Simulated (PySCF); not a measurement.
C₆H₉O (doublet)

```json
{"atom": "C", "x (Å)": "1.9794", "y (Å)": "0.0124", "z (Å)": "-0.3567"}
{"atom": "C", "x (Å)": "0.6008", "y (Å)": "-0.4603", "z (Å)": "0.0887"}
{"atom": "C", "x (Å)": "-0.4474", "y (Å)": "-0.5433", "z (Å)": "-1.0276"}
{"atom": "C", "x (Å)": "-1.7138", "y (Å)": "-0.0940", "z (Å)": "-0.4058"}
{"atom": "C", "x (Å)": "-1.4937", "y (Å)": "0.5681", "z (Å)": "0.8939"}
{"atom": "C", "x (Å)": "-0.0045", "y (Å)": "0.4504", "z (Å)": "1.1477"}
{"atom": "O", "x (Å)": "0.5997", "y (Å)": "0.9761", "z (Å)": "2.0433"}
{"atom": "H", "x (Å)": "2.6199", "y (Å)": "0.1474", "z (Å)": "0.5116"}
{"atom": "H", "x (Å)": "2.4384", "y (Å)": "-0.7139", "z (Å)": "-1.0235"}
{"atom": "H", "x (Å)": "1.9014", "y (Å)": "0.9654", "z (Å)": "-0.8762"}
{"atom": "H", "x (Å)": "0.7029", "y (Å)": "-1.4402", "z (Å)": "0.5708"}
{"atom": "H", "x (Å)": "-0.5272", "y (Å)": "-1.5482", "z (Å)": "-1.4540"}
{"atom": "H", "x (Å)": "-0.1598", "y (Å)": "0.1181", "z (Å)": "-1.8597"}
{"atom": "H", "x (Å)": "-2.6663", "y (Å)": "-0.1482", "z (Å)": "-0.8953"}
{"atom": "H", "x (Å)": "-2.0386", "y (Å)": "0.0963", "z (Å)": "1.7229"}
{"atom": "H", "x (Å)": "-1.7987", "y (Å)": "1.6230", "z (Å)": "0.9084"}
```

Geometry: GFN2-xTB.

Computed with UKS B3LYP, pcH-1 on C H O, non-relativistic, mean-field spin-orbit, GIAO in PySCF.

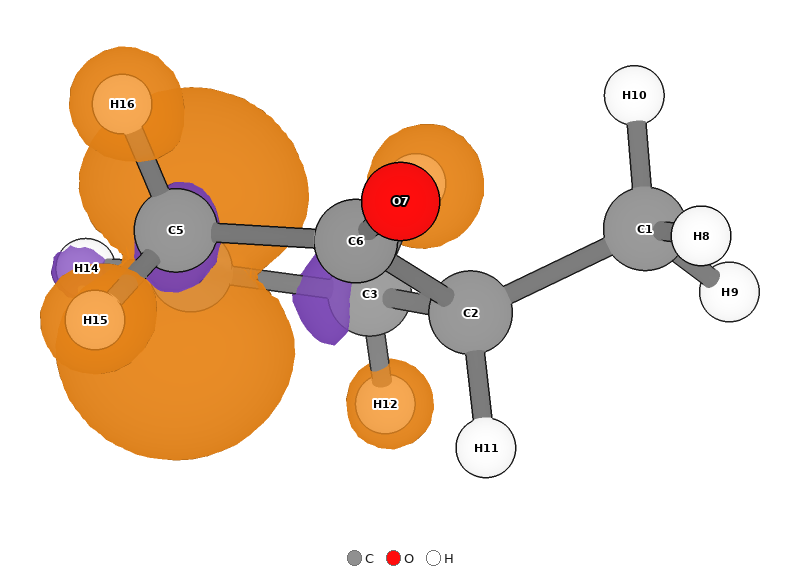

Figure 1. Isosurfaces of the spin density (α minus β) at +0.03 (orange) and −0.03 e/Å³ (purple), seen from one side.

Which atoms carry the spin?

The unpaired spin (1 electron) lies mostly on C4 (about 0.7), in electrons by Hirshfeld's partition.

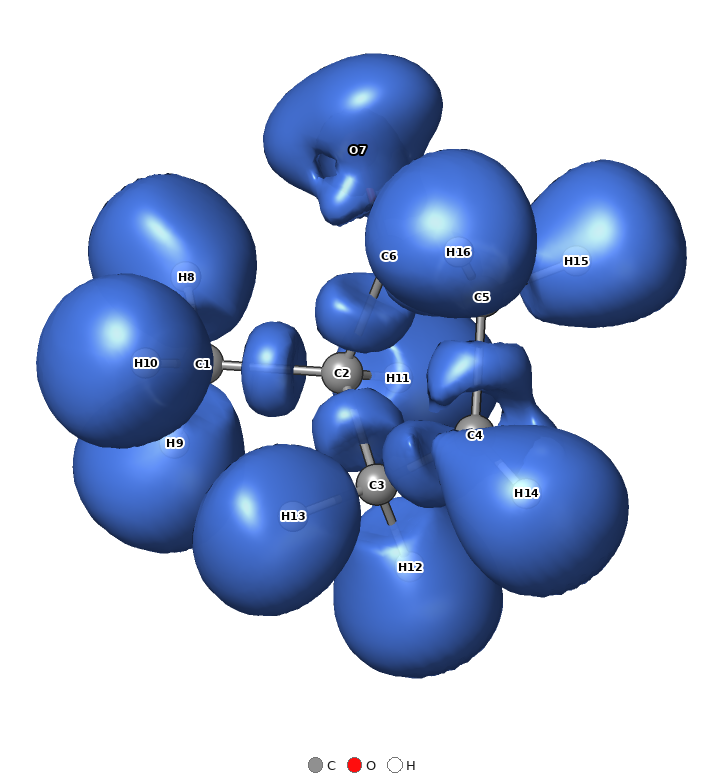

Figure 2. Isosurface of the ELF at 0.75 (blue), seen at an oblique angle. Core shells and regions of very low density are left out.

Where are the electrons localised?

The surface consists of four regions between bonded C–C atoms (shared pairs), nine regions around hydrogen nuclei and one region on O in which the atom's valence shell and bonds are merged. Along the contacts the grid gives the following. C–O (1.20 Å): the ELF peaks at about 0.85 between the atoms: a multiple bond. C–C (1.48 Å): the ELF peaks at about 0.95 between the atoms: a covalent bond.

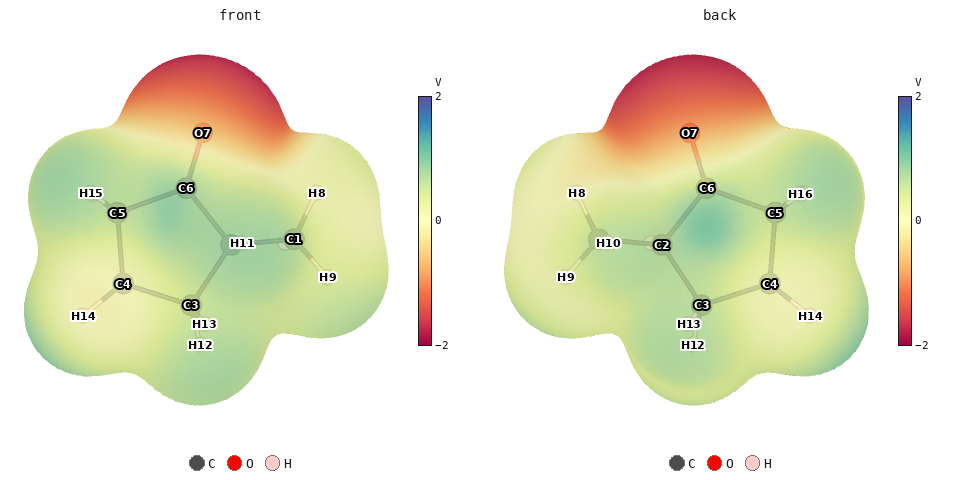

Figure 3. The electrostatic potential painted on the density surface at 0.002 e/bohr³, seen from the front and from behind; red is negative and blue positive.

Where is the surface potential most negative and most positive?

The most negative region (about −1.8 V, or −42 kcal/mol for a unit charge) lies over O7, the most positive (about +1.0 V, or +23 kcal/mol for a unit charge) over C2, C3, C6 and H14. O7 is a likely acceptor of a hydrogen bond.

Run time: the PySCF run behind this (16 atoms in its input) needed 69 s of wall time on one thread of Intel Xeon Platinum 8259CL, with a peak memory of 0.97 GiB. The host was shared with other jobs.
